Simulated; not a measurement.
# Electrostatic potential of 1T-MnF₂ monolayer

1T-MnF₂ monolayer between vacuum on both sides (PBE-D3(BJ), 18 × 18 k-points in the plane). The curve is the electrostatic potential energy of an electron, averaged over planes parallel to the surface; zero is the valence edge.

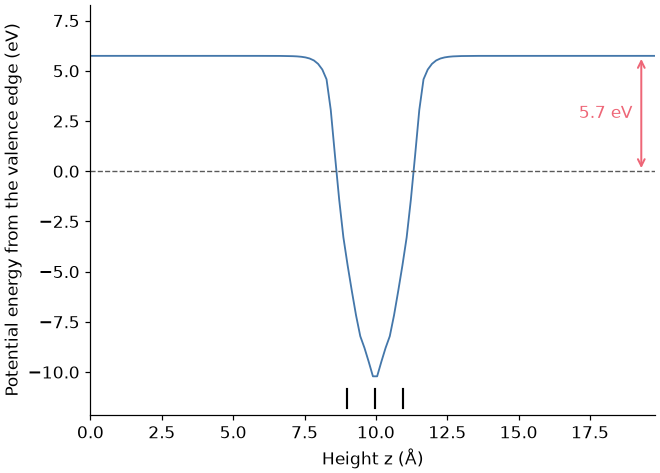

Away from the layers the potential is flat, and its height above the valence edge is the ionisation energy: 5.7 eV on both faces. The ticks at the foot mark the three atomic layers, 1.9 Å from the first to the last. Near the atoms the curve depends on how their cores are smoothed; only its flat parts count here. PBE puts the valence edge too high as a rule, so measured ionisation energies tend to be larger. The sheet is a model: the run doesn't tell whether it can be made.

Unless a measurement is named, the values are calculated.

Run time: 50 s on 2 threads of AMD EPYC 7R43 (Zen 3), shared host (SCF, bands and DOS, PBE-D3(BJ), spin-polarised, MnF2, 3 atoms, k-mesh 18×18×1, cutoff 420 eV).
